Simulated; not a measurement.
Geometry relaxation, with input and output: H13O6 (charge +1) (part 1 of 2)

H13O6, charge +1, computed with RKS PBE-D4/def2-SVP.

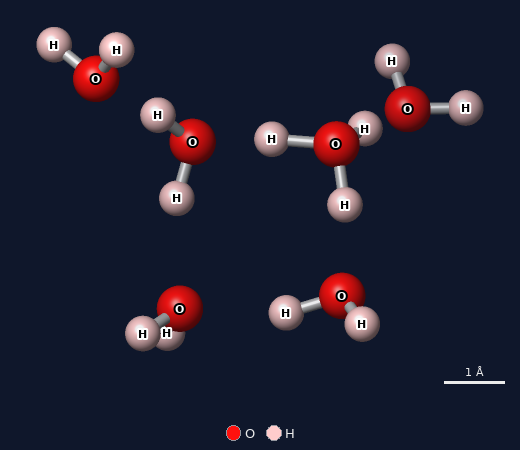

The starting structure (ball-and-stick view, seen at a tilt). Bond lengths as drawn: H–O 0.98 to 1.10 Å.

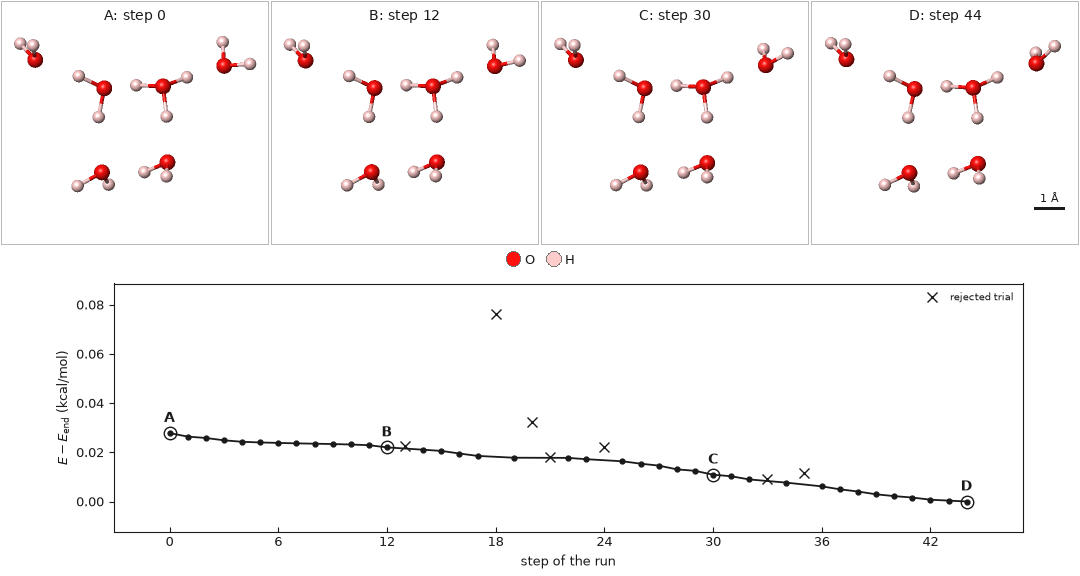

Frames of the relaxation (ball-and-stick view, seen at a tilt) above the curves, on which the letters mark them (the first geometry is step 0 here and step 1 in the log).

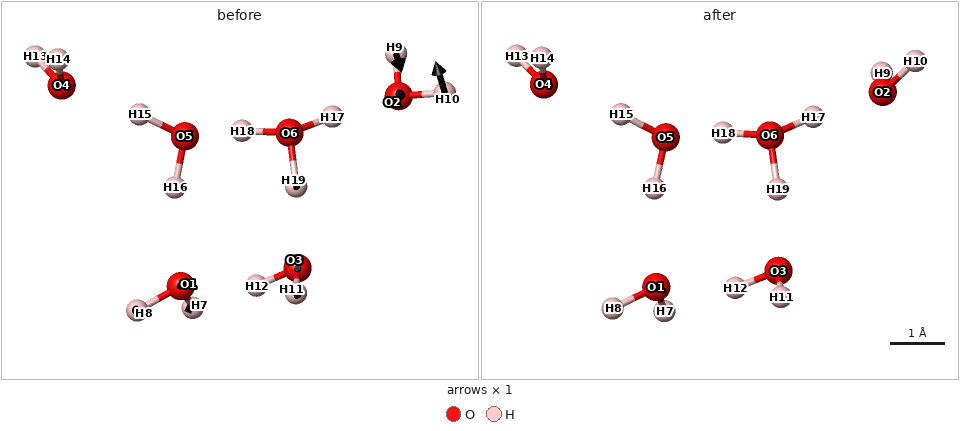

Before (left) and after (right) the relaxation, at one scale (ball-and-stick view, seen at a tilt). The black arrows give the displacements, at true length. The atom that moves furthest after the best rigid fit is H10 (0.66 Å). Largest moves by element: H 0.66 Å, O 0.21 Å. Over 44 geometry steps the energy falls by 0.03 kcal/mol. Largest force component: 0.022 eV/Å at the start, 0.0033 eV/Å at the end. The line search rejected the trial steps at points 13, 18, 20, 21, 24, 33, 35 (counted from 0) and went back. (Atoms are counted from 1 in the order of the input.)

The input and output of the run follow.

Input:
```yaml
crystal:
  periodic: [false, false, false]
  atoms:
    - { symbol: O, position_ang: [-1.65108561, -1.934839, -0.18413831] }
    - { symbol: O, position_ang: [-0.3549046, 3.31672563, -0.75656436] }
    - { symbol: O, position_ang: [-0.62751672, -0.45878216, -2.31670227] }
    - { symbol: O, position_ang: [1.78112211, -1.64282336, 2.67715577] }
    - { symbol: O, position_ang: [0.04333642, -0.2150981, 1.27390527] }
    - { symbol: O, position_ang: [0.78871428, 0.97794301, -0.74314806] }
    - { symbol: H, position_ang: [-2.60804266, -1.79292932, -0.03226383] }
    - { symbol: H, position_ang: [-1.53478538, -2.90308361, -0.10186512] }
    - { symbol: H, position_ang: [-0.2974362, 3.8873695, 0.03395771] }
    - { symbol: H, position_ang: [-0.16270695, 3.91269263, -1.50561916] }
    - { symbol: H, position_ang: [-0.24585783, -0.9693277, -3.05490513] }
    - { symbol: H, position_ang: [-1.06199865, -1.11803705, -1.71918312] }
    - { symbol: H, position_ang: [1.72741988, -1.547911, 3.64736855] }
    - { symbol: H, position_ang: [2.73767606, -1.61214803, 2.48579181] }
    - { symbol: H, position_ang: [0.73885135, -0.71188365, 1.8075586] }
    - { symbol: H, position_ang: [-0.58391503, -0.90046951, 0.936909] }
    - { symbol: H, position_ang: [0.37368866, 1.91078184, -0.73942529] }
    - { symbol: H, position_ang: [0.51069428, 0.4694153, 0.19578571] }
    - { symbol: H, position_ang: [0.29496659, 0.43159458, -1.4682878] }
total_charge: 1
basis:
  gaussian: { orbitals: def2-SVP }
hamiltonian:
  xc: pbe
  dispersion: d4
relax:
  f_tol: 0.004
  max_steps: 150
```

Run as:
```bash
dft run input.yaml --threads 4 --pin off --max-ram 10240MiB --backend cpu --events-out ev --progress --plain --runs-dir out
```

The program's output:
```
The last accepted step is kept in [file] (removed where the run ends without a failure and the disk answers)
Engine: dft, x86_64-unknown-linux-gnu
Functional definition: PBE
  parameter kappa = 0.804
  parameter beta = 0.06672455060314922
  exchange = pbe_x(kappa = kappa, mu = beta*pi^2/3)
  correlation = pbe_c(beta = beta)
1612 factors; their error is unknown
mean field evaluation 1: about -12434.4824 eV, gradient 1.4e2 eV
mean field evaluation 2: about -12375.3812 eV, gradient 2.2e2 eV
mean field evaluation 4: about -12466.5213 eV, gradient 1.4e1 eV
mean field evaluation 8: about -12466.8274 eV, gradient 1.6e-1 eV
mean field evaluation 16: about -12466.7839 eV, gradient 1.7e-4 eV
mean field -12466.78386074 eV, -458.1458565924 hartree, gradient 2.1e-5 eV, S^2 0.000000; 0 other end points of the search recorded, 0 dependent functions left out
the calculation of the forces begins
reference -12466.78390520 eV, -458.1458582263 hartree; 30, 30 occupied and 119, 119 virtual orbitals, 1612 factors
relax step   1: F+E_penalty+E_count = -12466.95866508 eV  Δ(F+E_penalty+E_count) = +0.000e0 eV  max|allowed force component| = 2.205e-2 eV/Å  Δτ_max = 0.0000 Å  (28 SCF iters, accepted)
these checks for a lower state are left out or cut short: starts, cluster_reference, orbital_swaps, neighbouring_geometries, increment
1612 factors; their error is unknown
mean field -12466.78386835 eV, -458.1458568721 hartree, gradient 2.3e-5 eV, S^2 0.000000; 0 other end points of the search recorded, 0 dependent functions left out
[... from here on the field's lines of each further geometry are left out, up to the last ...]
relax step   2: F+E_penalty+E_count = -12466.95872836 eV  Δ(F+E_penalty+E_count) = -6.328e-5 eV  max|allowed force component| = 7.342e-3 eV/Å  Δτ_max = 0.0040 Å  (22 SCF iters, accepted)
relax step   3: F+E_penalty+E_count = -12466.95875191 eV  Δ(F+E_penalty+E_count) = -2.354e-5 eV  max|allowed force component| = 4.793e-3 eV/Å  Δτ_max = 0.0043 Å  (22 SCF iters, accepted)
relax step   4: F+E_penalty+E_count = -12466.95879327 eV  Δ(F+E_penalty+E_count) = -4.137e-5 eV  max|allowed force component| = 1.028e-2 eV/Å  Δτ_max = 0.0133 Å  (28 SCF iters, accepted)
relax step   5: F+E_penalty+E_count = -12466.95881923 eV  Δ(F+E_penalty+E_count) = -2.596e-5 eV  max|allowed force component| = 8.526e-3 eV/Å  Δτ_max = 0.0160 Å  (28 SCF iters, accepted)
relax step   6: F+E_penalty+E_count = -12466.95883055 eV  Δ(F+E_penalty+E_count) = -1.132e-5 eV  max|allowed force component| = 7.562e-3 eV/Å  Δτ_max = 0.0120 Å  (28 SCF iters, accepted)
relax step   7: F+E_penalty+E_count = -12466.95883941 eV  Δ(F+E_penalty+E_count) = -8.867e-6 eV  max|allowed force component| = 5.000e-3 eV/Å  Δτ_max = 0.0056 Å  (21 SCF iters, accepted)
relax step   8: F+E_penalty+E_count = -12466.95884665 eV  Δ(F+E_penalty+E_count) = -7.233e-6 eV  max|allowed force component| = 3.616e-3 eV/Å  Δτ_max = 0.0086 Å  (22 SCF iters, accepted)
relax step   9: F+E_penalty+E_count = -12466.95885266 eV  Δ(F+E_penalty+E_count) = -6.017e-6 eV  max|allowed force component| = 3.158e-3 eV/Å  Δτ_max = 0.0124 Å  (28 SCF iters, accepted)
relax step  10: F+E_penalty+E_count = -12466.95885914 eV  Δ(F+E_penalty+E_count) = -6.472e-6 eV  max|allowed force component| = 7.637e-3 eV/Å  Δτ_max = 0.0127 Å  (29 SCF iters, accepted)
relax step  11: F+E_penalty+E_count = -12466.95886696 eV  Δ(F+E_penalty+E_count) = -7.823e-6 eV  max|allowed force component| = 1.679e-2 eV/Å  Δτ_max = 0.0226 Å  (27 SCF iters, accepted)
relax step  12: F+E_penalty+E_count = -12466.95887910 eV  Δ(F+E_penalty+E_count) = -1.214e-5 eV  max|allowed force component| = 1.027e-2 eV/Å  Δτ_max = 0.0060 Å  (22 SCF iters, accepted)
relax step  13: F+E_penalty+E_count = -12466.95891846 eV  Δ(F+E_penalty+E_count) = -3.936e-5 eV  max|allowed force component| = 1.861e-2 eV/Å  Δτ_max = 0.0401 Å  (28 SCF iters, accepted)
relax step  14: F+E_penalty+E_count = -12466.95889665 eV  Δ(F+E_penalty+E_count) = +2.181e-5 eV  max|allowed force component| = 5.608e-2 eV/Å  Δτ_max = 0.0527 Å  (28 SCF iters, rejected (line search))
relax step  15: F+E_penalty+E_count = -12466.95895936 eV  Δ(F+E_penalty+E_count) = -4.090e-5 eV  max|allowed force component| = 5.161e-3 eV/Å  Δτ_max = 0.0255 Å  (28 SCF iters, accepted)
relax step  16: F+E_penalty+E_count = -12466.95898005 eV  Δ(F+E_penalty+E_count) = -2.069e-5 eV  max|allowed force component| = 4.292e-2 eV/Å  Δτ_max = 0.0572 Å  (27 SCF iters, accepted)
relax step  17: F+E_penalty+E_count = -12466.95902591 eV  Δ(F+E_penalty+E_count) = -4.586e-5 eV  max|allowed force component| = 1.096e-2 eV/Å  Δτ_max = 0.0063 Å  (23 SCF iters, accepted)
relax step  18: F+E_penalty+E_count = -12466.95906796 eV  Δ(F+E_penalty+E_count) = -4.205e-5 eV  max|allowed force component| = 1.127e-2 eV/Å  Δτ_max = 0.0249 Å  (27 SCF iters, accepted)
relax step  19: F+E_penalty+E_count = -12466.95655940 eV  Δ(F+E_penalty+E_count) = +2.509e-3 eV  max|allowed force component| = 3.298e-1 eV/Å  Δτ_max = 0.1263 Å  (28 SCF iters, rejected (line search))
relax step  20: F+E_penalty+E_count = -12466.95909979 eV  Δ(F+E_penalty+E_count) = -3.183e-5 eV  max|allowed force component| = 4.278e-3 eV/Å  Δτ_max = 0.0137 Å  (28 SCF iters, accepted)
relax step  21: F+E_penalty+E_count = -12466.95847003 eV  Δ(F+E_penalty+E_count) = +6.298e-4 eV  max|allowed force component| = 1.739e-1 eV/Å  Δτ_max = 0.0977 Å  (28 SCF iters, rejected (line search))
relax step  22: F+E_penalty+E_count = -12466.95909060 eV  Δ(F+E_penalty+E_count) = +9.188e-6 eV  max|allowed force component| = 8.878e-3 eV/Å  Δτ_max = 0.0018 Å  (23 SCF iters, rejected (line search))
relax step  23: F+E_penalty+E_count = -12466.95910341 eV  Δ(F+E_penalty+E_count) = -3.624e-6 eV  max|allowed force component| = 4.908e-3 eV/Å  Δτ_max = 0.0009 Å  (19 SCF iters, accepted)
relax step  24: F+E_penalty+E_count = -12466.95912559 eV  Δ(F+E_penalty+E_count) = -2.218e-5 eV  max|allowed force component| = 9.288e-4 eV/Å  Δτ_max = 0.0106 Å  (28 SCF iters, accepted)
relax step  25: F+E_penalty+E_count = -12466.95890738 eV  Δ(F+E_penalty+E_count) = +2.182e-4 eV  max|allowed force component| = 1.164e-1 eV/Å  Δτ_max = 0.0733 Å  (27 SCF iters, rejected (line search))
relax step  26: F+E_penalty+E_count = -12466.95916274 eV  Δ(F+E_penalty+E_count) = -3.715e-5 eV  max|allowed force component| = 6.772e-3 eV/Å  Δτ_max = 0.0197 Å  (28 SCF iters, accepted)
relax step  27: F+E_penalty+E_count = -12466.95920543 eV  Δ(F+E_penalty+E_count) = -4.269e-5 eV  max|allowed force component| = 3.711e-2 eV/Å  Δτ_max = 0.0366 Å  (27 SCF iters, accepted)
relax step  28: F+E_penalty+E_count = -12466.95923937 eV  Δ(F+E_penalty+E_count) = -3.393e-5 eV  max|allowed force component| = 2.358e-2 eV/Å  Δτ_max = 0.0122 Å  (28 SCF iters, accepted)
relax step  29: F+E_penalty+E_count = -12466.95930470 eV  Δ(F+E_penalty+E_count) = -6.533e-5 eV  max|allowed force component| = 2.474e-2 eV/Å  Δτ_max = 0.0318 Å  (28 SCF iters, accepted)
relax step  30: F+E_penalty+E_count = -12466.95933125 eV  Δ(F+E_penalty+E_count) = -2.656e-5 eV  max|allowed force component| = 5.565e-2 eV/Å  Δτ_max = 0.0423 Å  (28 SCF iters, accepted)
relax step  31: F+E_penalty+E_count = -12466.95939918 eV  Δ(F+E_penalty+E_count) = -6.792e-5 eV  max|allowed force component| = 2.021e-2 eV/Å  Δτ_max = 0.0018 Å  (22 SCF iters, accepted)
relax step  32: F+E_penalty+E_count = -12466.95942726 eV  Δ(F+E_penalty+E_count) = -2.809e-5 eV  max|allowed force component| = 6.821e-3 eV/Å  Δτ_max = 0.0110 Å  (29 SCF iters, accepted)
relax step  33: F+E_penalty+E_count = -12466.95948308 eV  Δ(F+E_penalty+E_count) = -5.582e-5 eV  max|allowed force component| = 1.473e-2 eV/Å  Δτ_max = 0.0264 Å  (27 SCF iters, accepted)
relax step  34: F+E_penalty+E_count = -12466.95947219 eV  Δ(F+E_penalty+E_count) = +1.089e-5 eV  max|allowed force component| = 6.044e-2 eV/Å  Δτ_max = 0.0462 Å  (28 SCF iters, rejected (line search))
relax step  35: F+E_penalty+E_count = -12466.95953805 eV  Δ(F+E_penalty+E_count) = -5.497e-5 eV  max|allowed force component| = 1.065e-2 eV/Å  Δτ_max = 0.0225 Å  (27 SCF iters, accepted)
relax step  36: F+E_penalty+E_count = -12466.95937710 eV  Δ(F+E_penalty+E_count) = +1.610e-4 eV  max|allowed force component| = 1.010e-1 eV/Å  Δτ_max = 0.0802 Å  (28 SCF iters, rejected (line search))
relax step  37: F+E_penalty+E_count = -12466.95960512 eV  Δ(F+E_penalty+E_count) = -6.707e-5 eV  max|allowed force component| = 7.901e-3 eV/Å  Δτ_max = 0.0303 Å  (27 SCF iters, accepted)
relax step  38: F+E_penalty+E_count = -12466.95965717 eV  Δ(F+E_penalty+E_count) = -5.206e-5 eV  max|allowed force component| = 3.366e-2 eV/Å  Δτ_max = 0.0483 Å  (28 SCF iters, accepted)
relax step  39: F+E_penalty+E_count = -12466.95969633 eV  Δ(F+E_penalty+E_count) = -3.916e-5 eV  max|allowed force component| = 1.902e-2 eV/Å  Δτ_max = 0.0068 Å  (23 SCF iters, accepted)
relax step  40: F+E_penalty+E_count = -12466.95974516 eV  Δ(F+E_penalty+E_count) = -4.883e-5 eV  max|allowed force component| = 1.776e-2 eV/Å  Δτ_max = 0.0275 Å  (27 SCF iters, accepted)
```

The PBE-D4/def2-SVP relaxation behind this (19 atoms in its input) took 67 s of wall time on 4 threads of Intel Xeon at 2.7 GHz, with a peak memory of 0.2 GiB. The host was shared with other jobs. The program was a development build.
